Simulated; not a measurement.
```sh
dft run in.yaml --threads 2 --pin off --events-out ev --progress --plain --max-ram 4352MiB
```

```yaml
crystal:
  periodic: [false, false, false]
  atoms:
    - {symbol: N, position_ang: [-0.598940, -0.657305, -0.270617]}
    - {symbol: Si, position_ang: [0.450501, 0.106039, -1.424286]}
    - {symbol: Si, position_ang: [0.521059, 0.095143, 0.824273]}
    - {symbol: H, position_ang: [-1.513490, -1.074500, -0.223934]}
    - {symbol: H, position_ang: [-0.236063, 1.184960, -2.225071]}
    - {symbol: H, position_ang: [-0.035973, 1.146254, 1.715451]}
    - {symbol: H, position_ang: [1.412896, -0.800581, 1.604184]}
basis:
  gaussian: {orbitals: def2-TZVPP}
magnetization: {spin_polarized: true, initial_magnetization: 1}
correlation: {method: ccsd_t}
scf: {omitted_lower_state_checks: [cluster_reference]}
```

Work out the structure from the coordinates.

It has 7 atoms: 4 hydrogen, 1 nitrogen and 2 silicon (H₄NSi₂). SMILES: `N1[SiH][SiH2]1`. Independent rings (smallest set): 1 of 3 members. Among its groups: Si–H bond, Si–N bond. This geometry has C1 symmetry. It is an open-shell species. Coordination, clear cases only: 1 Si trigonal pyramidal.

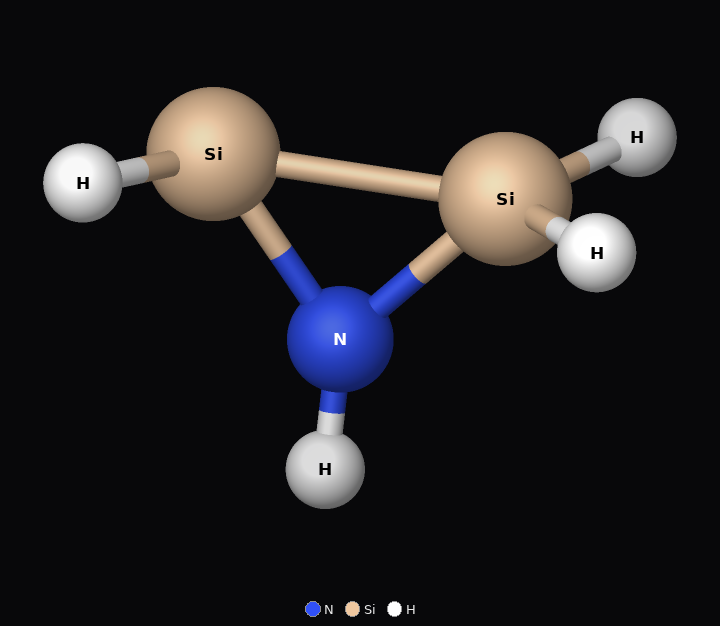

The CCSD(T)/def2-TZVPP run behind this (7 atoms in its input) took 79 s of wall time on 2 threads of Arm Neoverse V1. The host was shared, so the time is rough. The program was a development build.
